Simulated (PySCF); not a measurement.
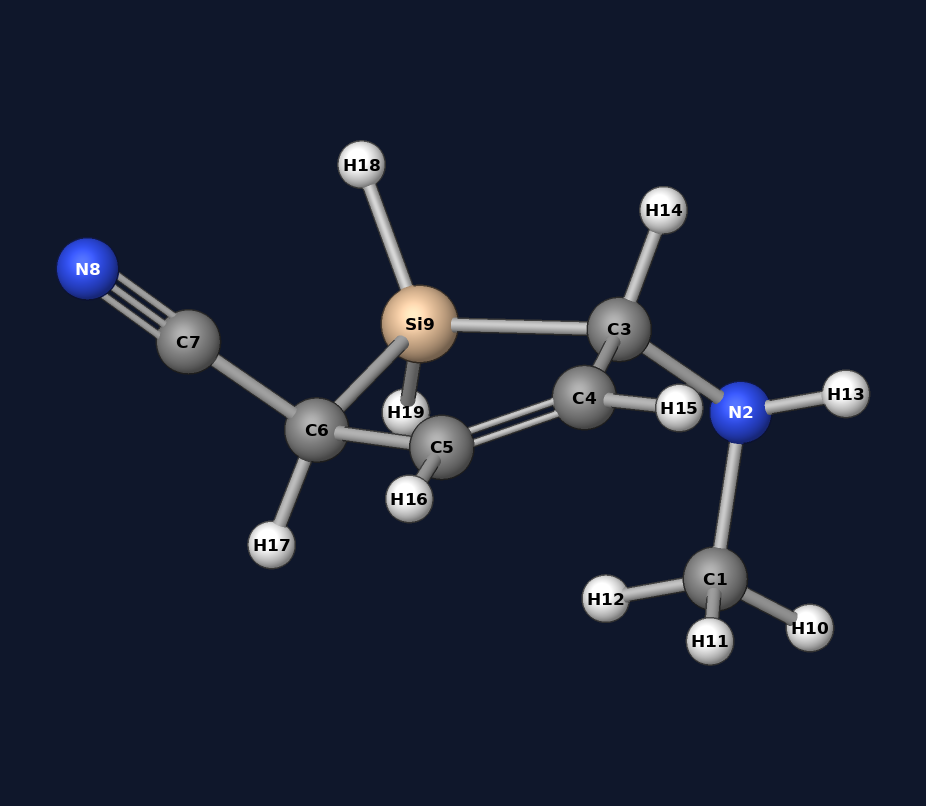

The questions are on IAO charges. The geometry was computed by an optimisation with GFN2-xTB. No frequency run is at hand to confirm it as a minimum. Method: PBE0/pcSseg-1, gas phase (PySCF 2.14.0).

**Which atom carries the highest charge (most positive or least negative)?**

Si9 (0.76 e).

**And the lowest?**

C6 (−0.42 e).

Give the IAO charges atom by atom.

| atom | value (e) |
| --- | --- |
| C1 | −0.31 |
| N2 | −0.41 |
| C3 | −0.28 |
| C4 | −0.17 |
| C5 | −0.14 |
| C6 | −0.42 |
| C7 | 0.14 |
| N8 | −0.27 |
| Si9 | 0.76 |
| H10 | 0.15 |
| H11 | 0.11 |
| H12 | 0.14 |
| H13 | 0.24 |
| H14 | 0.16 |
| H15 | 0.15 |
| H16 | 0.16 |
| H17 | 0.18 |
| H18 | −0.10 |
| H19 | −0.11 |

The geometry is semi-empirical. Around Si such bond lengths and angles can be off by a tenth of an ångström or more and by several degrees, and values that hang on the shape move with them.

Run time: the PBE0/pcSseg-1 NMR shielding run behind this (19 atoms in its input) needed 54 s of wall time on one thread of Intel Xeon Platinum 8375C, with a peak memory of 0.94 GiB. The host was shared with other jobs, which can slow a run.
